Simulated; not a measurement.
```sh
dft run in.yaml --threads 2 --pin off --events-out ev --progress --plain --max-ram 4352MiB
```

```yaml
crystal:
  periodic: [false, false, false]
  atoms:
    - {symbol: Zn, position_ang: [0.879307, -0.886711, 0.894256]}
    - {symbol: Ge, position_ang: [-0.173506, 1.297477, -0.517414]}
    - {symbol: H, position_ang: [1.461842, -2.063146, 1.666155]}
    - {symbol: H, position_ang: [-0.478251, -0.344682, -0.352277]}
    - {symbol: H, position_ang: [1.067673, 1.009048, 0.570779]}
basis:
  gaussian: {orbitals: def2-TZVPP}
total_charge: 1
correlation: {method: ccsd_t, frozen_orbitals: {Ge: 9, H: 0, Zn: 9}}
```

Work out the structure from the coordinates.

The species is GeH₃Zn⁺. All atoms lie on one plane. Coordination, clear cases only: 1 Ge bent.

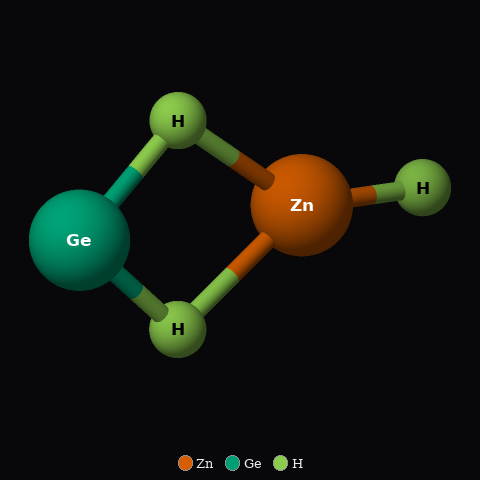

Timing: the run behind this (5 atoms in its input) needed 32 s of wall time on 2 threads of Arm Neoverse V1. The host was shared, so the time is rough. The program was a development build.
